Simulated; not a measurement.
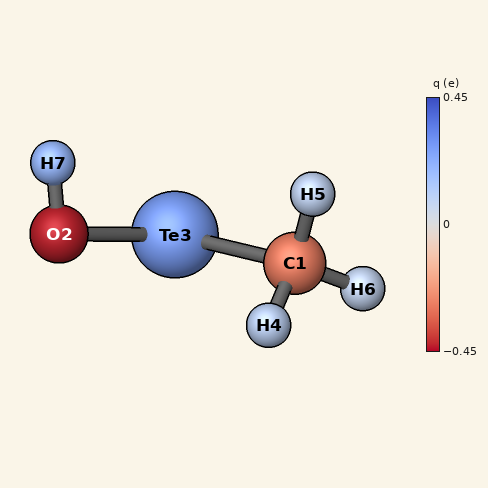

Atoms are coloured by their Mulliken charges. The geometry was computed by an optimisation with PBE-D4/def2-SVP. No frequency run is at hand to confirm it as a minimum. Method: RKS PBE-D4/def2-SVP, core potentials on Te.

Which atom carries the highest charge (most positive or least negative)?

Answer. Te3 (0.26 e).

And the lowest?

Answer. O2 (−0.43 e).

List the Mulliken charges.

```csv
atom,value (e)
C1,−0.28
O2,−0.43
Te3,0.26
H4,0.09
H5,0.08
H6,0.07
H7,0.19
```

Mulliken values depend strongly on the basis set and can even reverse the polarity of a bond.

Timing: the run behind this (7 atoms in its input) needed 16 s on 2 threads of Arm Neoverse V1. The host was shared, and the program was a development build.
